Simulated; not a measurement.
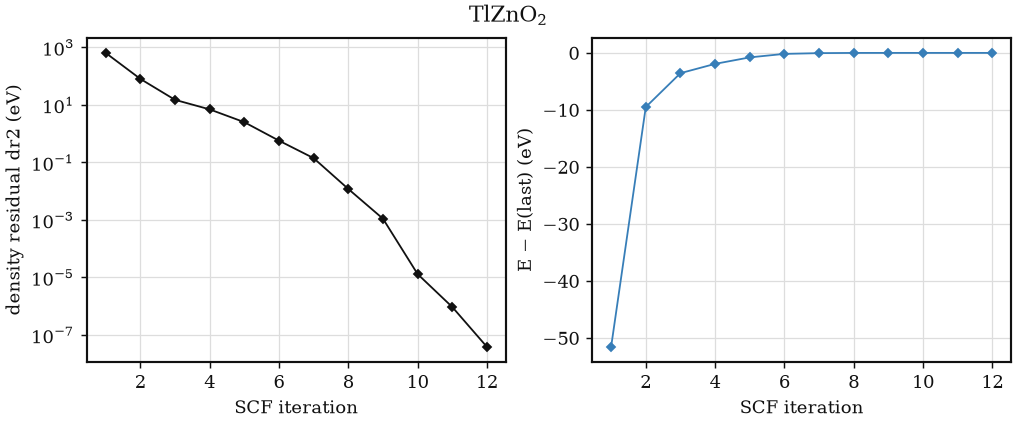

The plot shows the SCF iterations of a calculation: density residual dr2, Harris–Foulkes energy less its last value. The starting density is a sum of atomic densities corrected by a trained network.

TlZnO2 (4 atoms in the cell, total charge −4), run with an electronic-structure code.

```
crystal:
  lattice:
    - [4.0625586005, 0.0, 0.0]
    - [0.0, 4.0625586005, 0.0]
    - [0.0, 0.0, 3.4691451502]
  atoms:
    - { symbol: Zn, position: [0.0, 0.0, 0.0] }
    - { symbol: Tl, position: [0.5, 0.5, 0.5] }
    - { symbol: O, position: [0.5, 0.0, 0.0] }
    - { symbol: O, position: [0.0, 0.5, 0.0] }
basis:
  ecutwfc: 420
kpoints:
  mp_grid: { grid: [12, 12, 14] }
hamiltonian:
  xc: pbe
scf:
  occupations: { method: gaussian, width: 0.1 }
  max_iter: 100
output:
  forces: true
  eigenvalues: true
  stress: true
total_charge: -4
```

Command:
```bash
dft run input.yaml --threads 1 --pin off --max-ram 2048MiB --backend cpu --events-out ev --progress --plain --runs-dir out
```

Did the calculation converge?

Converged, in 12 iterations. The residual falls at every step. From the first spectrum the program read the system as a metal and chose the Kerker preconditioner.

Is anything amiss with this input?

The input holds a fault (a charge that the system can't hold). The SCF closed all the same, which doesn't make the results meaningful for the real system.

Time and hardware: the run behind this (4 atoms in its input) took 11 s (wall time) on one thread of AMD EPYC 9R45 (Zen 5), with a peak memory of 0.55 GiB. The host was shared, so the time is rough. The program was a development build.
